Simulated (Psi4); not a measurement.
# C2H7AlO (SMILES C[CH2][AlH][OH]): HF/6-31G(d) (spherical functions)

What is the vertical ionisation energy of C2H7AlO at HF/6-31G* (spherical functions)? 

The calculation is run with Psi4 1.11.

## 1. The molecule

C2H7AlO has 11 atoms, charge 0, and is taken as a singlet. SMILES: `C[CH2][AlH][OH]`. The coordinates come from a PBE0-D4/def2-TZVP relaxation. This is one conformer, not always the lowest.

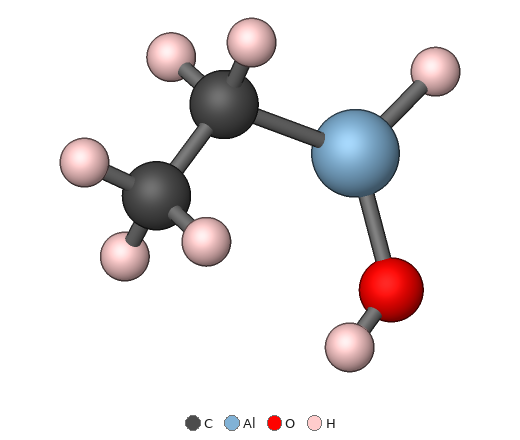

The structure, seen from a chosen angle (carbon dark grey, aluminium light blue, oxygen red, hydrogen pink).

## 2. Energy and gradient at HF/6-31G(d) (spherical functions)

Input file job.py:

```python
import psi4

psi4.set_memory(2200000000)
psi4.set_num_threads(1)
psi4.core.set_output_file('psi4.out', False)

m = psi4.geometry("""
C     -1.111600     0.829400     0.106400
C      0.175900     0.388000     0.802000
Al     1.254500    -0.947900    -0.137800
O      0.762600    -1.576800    -1.639300
H     -1.791000    -0.011900    -0.058700
H     -1.662600     1.575000     0.687600
H     -0.910600     1.273300    -0.872900
H     -0.049300    -0.010000     1.800700
H      0.818800     1.256800     0.997900
H      2.622300    -1.522700     0.412400
H     -0.043800    -1.310100    -2.077800
symmetry c1
""")

psi4.set_options({
    'basis': '6-31G*',
    'reference': 'rhf',
    'puream': True,
    'e_convergence': 1e-09,
    'd_convergence': 1e-08,
    'scf_type': 'pk',
})

e_tot, wfn = psi4.gradient("hf", return_wfn=True)
print('gradient / Eh bohr^-1')
print(e_tot.np.round(6))
print(f'energy = {wfn.energy():.10f} Eh')
for k, v in sorted(psi4.core.scalar_variables().items()):
    print(f'{k:45s} {v:18.10f}')
```

On the command line:

```sh
$ python job.py
```

psi4.out:

```text
[...]
  Running in c1 symmetry.
[...]
  Nuclear repulsion =  154.697806134129877
[...]
  Multiplicity = 1
[...]
  Nalpha       = 20
  Nbeta        = 20
[...]
    Number of basis functions: 74
[...]
   @RHF iter   1:  -396.44884409006289   -1.07303e+00   7.87765e-03 ADIIS/DIIS
[...]
   @RHF iter  11:  -396.61547258379062   -6.82121e-12   7.74124e-09 DIIS
[...]
    Orbital Energies [Eh]
    ---------------------
    Doubly Occupied:
       1A    -58.445451     2A    -20.530582     3A    -11.218852
       4A    -11.198299     5A     -4.873542     6A     -3.188960
       7A     -3.186647     8A     -3.184979     9A     -1.292190
      10A     -1.011848    11A     -0.832086    12A     -0.670853
      13A     -0.598619    14A     -0.584202    15A     -0.519271
      16A     -0.512482    17A     -0.489147    18A     -0.484204
      19A     -0.469099    20A     -0.387448
[...]
  @RHF Final Energy:  -396.61547258379062
   => Energetics <=
    Nuclear Repulsion Energy =            154.6978061341298769
    One-Electron Energy =                -855.2690347832004818
    Two-Electron Energy =                 303.9557560652799566
    Total Energy =                       -396.6154725837906199
[...]
 Multipole Moments:
 ------------------------------------------------------------------------------------
     Multipole            Electronic (a.u.)      Nuclear  (a.u.)        Total (a.u.)
 ------------------------------------------------------------------------------------
 L = 1.  Multiply by 2.5417464519 to convert [e a0] to [Debye]
 Dipole X            :          4.1093850           -4.6868172           -0.5774322
 Dipole Y            :         -4.1956108            4.7045078            0.5088970
 Dipole Z            :         -2.1510283            2.3355370            0.1845087
 Magnitude           :                                                    0.7914844
[...]
  -Total Gradient:
     Atom            X                  Y                   Z
    ------   -----------------  -----------------  -----------------
       1        0.008596263921    -0.003700778416     0.003332136295
       2       -0.004485513638    -0.002619331220    -0.008953761286
       3       -0.005124230764     0.004366114032     0.001555560724
       4        0.011788442513    -0.003234112479     0.007407508509
       5       -0.002842704326    -0.003601779811    -0.000942680056
       6       -0.002517145708     0.003466045127     0.002753956797
       7        0.000766968110     0.001679559592    -0.004265501973
       8        0.000204181022    -0.002184356345     0.003997942367
       9        0.003544866677     0.002759364614     0.000916867680
      10        0.000610654746    -0.000756452878    -0.000599078575
      11       -0.010541782554     0.003825727782    -0.005202950484
[...]
```

On the terminal:

```text
gradient / Eh bohr^-1
[[ 0.008596 -0.003701  0.003332]
 [-0.004486 -0.002619 -0.008954]
 [-0.005124  0.004366  0.001556]
 [ 0.011788 -0.003234  0.007408]
 [-0.002843 -0.003602 -0.000943]
 [-0.002517  0.003466  0.002754]
 [ 0.000767  0.00168  -0.004266]
 [ 0.000204 -0.002184  0.003998]
 [ 0.003545  0.002759  0.000917]
 [ 0.000611 -0.000756 -0.000599]
 [-0.010542  0.003826 -0.005203]]
energy = -396.6154725838 Eh
CURRENT ENERGY                                   -396.6154725838
CURRENT REFERENCE ENERGY                         -396.6154725838
DD SOLVATION ENERGY                                 0.0000000000
HF KINETIC ENERGY                                 396.6928052149
HF POTENTIAL ENERGY                              -793.3082777987
HF TOTAL ENERGY                                  -396.6154725838
HF VIRIAL RATIO                                     1.9998050566
NUCLEAR REPULSION ENERGY                          154.6978061341
ONE-ELECTRON ENERGY                              -855.2690347832
PCM POLARIZATION ENERGY                             0.0000000000
PE ENERGY                                           0.0000000000
SCF ITERATION ENERGY                             -396.6154725838
SCF ITERATIONS                                     11.0000000000
SCF TOTAL ENERGY                                 -396.6154725838
TWO-ELECTRON ENERGY                               303.9557560653
```

It took 6.3 s on 1 thread of AMD EPYC 7R43 (Zen 3), shared host; peak memory 0.23 GiB.

## 3. The doublet cation: a single-point energy at UHF/6-31G(d) (spherical functions)

Input file c2h7alo.dat:

```
memory 2200 MB

molecule {
  1 2
  C     -2.10061956     1.56733885     0.20106686
  C      0.33240283     0.73321374     1.51556035
  Al     2.37066142    -1.79127139    -0.26040426
  O      1.44110514    -2.97972015    -3.09782804
  H     -3.38449949    -0.02248774    -0.11092692
  H     -3.14185865     2.97631865     1.29937568
  H     -1.72078461     2.40618827    -1.64954193
  H     -0.09316350    -0.01889726     3.40282983
  H      1.54730775     2.37500779     1.88575770
  H      4.95542882    -2.87748597     0.77932305
  H     -0.08277000    -2.47573020    -3.92647294
  units au
  symmetry c1
}

set reference uhf
set puream true
set e_convergence 1e-09
set d_convergence 1e-08
set scf_type pk
set maxiter 100

result, w = energy("scf/6-31G*", return_wfn=True)
```

On the command line:

```sh
$ psi4 -n 1 c2h7alo.dat c2h7alo.out
```

c2h7alo.out:

```text
[...]
  Running in c1 symmetry.
[...]
  Nuclear repulsion =  154.697806253555740
[...]
  Multiplicity = 2
[...]
  Nalpha       = 20
  Nbeta        = 19
[...]
    Number of basis functions: 74
[...]
   @UHF iter   1:  -396.11628501885389   -7.40475e-01   7.13752e-03 DIIS/ADIIS
[...]
   @UHF iter  19:  -396.27918070021030   -2.55795e-12   5.23440e-09 DIIS
[...]
   @S^2 Observed:                7.718912991E-01
[...]
    Orbital Energies [Eh]
    ---------------------
    Alpha Occupied:
       1A    -58.721381     2A    -20.734522     3A    -11.518357
       4A    -11.443902     5A     -5.144482     6A     -3.462037
       7A     -3.458051     8A     -3.454636     9A     -1.491459
      10A     -1.297357    11A     -1.103281    12A     -0.879623
      13A     -0.864860    14A     -0.853541    15A     -0.784972
      16A     -0.736718    17A     -0.730945    18A     -0.700958
      19A     -0.681931    20A     -0.680597
    Alpha Virtual:
      21A     -0.109381    22A     -0.077188    23A     -0.037886
      24A      0.030465    25A      0.042503    26A      0.046024
[...]
  @UHF Final Energy:  -396.27918070021030
   => Energetics <=
    Nuclear Repulsion Energy =            154.6978062535557399
    One-Electron Energy =                -845.4971094560249867
    Two-Electron Energy =                 294.5201225022589142
    Total Energy =                       -396.2791807002103042
  UHF NO Occupations:
  HONO-2 :   18  A 1.9985631
  HONO-1 :   19  A 1.9920473
  HONO-0 :   20  A 1.0000000
  LUNO+0 :   21  A 0.0079527
  LUNO+1 :   22  A 0.0014369
[...]
 Multipole Moments:
 ------------------------------------------------------------------------------------
     Multipole            Electronic (a.u.)      Nuclear  (a.u.)        Total (a.u.)
 ------------------------------------------------------------------------------------
 L = 1.  Multiply by 2.5417464519 to convert [e a0] to [Debye]
 Dipole X            :          4.0629917           -4.6868172           -0.6238255
 Dipole Y            :         -3.4332207            4.7045078            1.2712871
 Dipole Z            :         -1.0101565            2.3355370            1.3253805
 Magnitude           :                                                    1.9395780
[...]
```

It took 4.5 s on 1 thread of AMD EPYC 7R43 (Zen 3), shared host; peak memory 0.23 GiB.

## 4. Outcome

At HF/6-31G* (spherical functions):

| quantity | value |
| --- | --- |
| singlet C2H7AlO: total energy | -396.61547 Eh |
| singlet C2H7AlO: dipole moment | 2.01 D |
| singlet C2H7AlO: HOMO energy | -10.54 eV |
| singlet C2H7AlO: LUMO energy | 2.30 eV |
| singlet C2H7AlO: HOMO–LUMO gap | 12.84 eV |
| singlet C2H7AlO: largest force on an atom | 0.735 eV/Å |
| doublet cation: total energy | -396.27918 Eh |
| doublet cation: HOMO energy (highest over α and β) | -17.70 eV |
| doublet cation: LUMO energy (lowest over α and β) | -7.79 eV |
| doublet cation: ⟨S²⟩ | 0.772 |
| vertical ionisation energy (to the doublet cation) | 9.151 eV |

What this shows: Removing an electron at fixed nuclei costs 9.15 eV (883 kJ/mol). The largest force (singlet C2H7AlO) is 0.73 eV/Å: the shape isn't a stationary point for this species at this level. The negative HOMO energy of the first species, 10.54 eV, lies 1.39 eV above that difference.
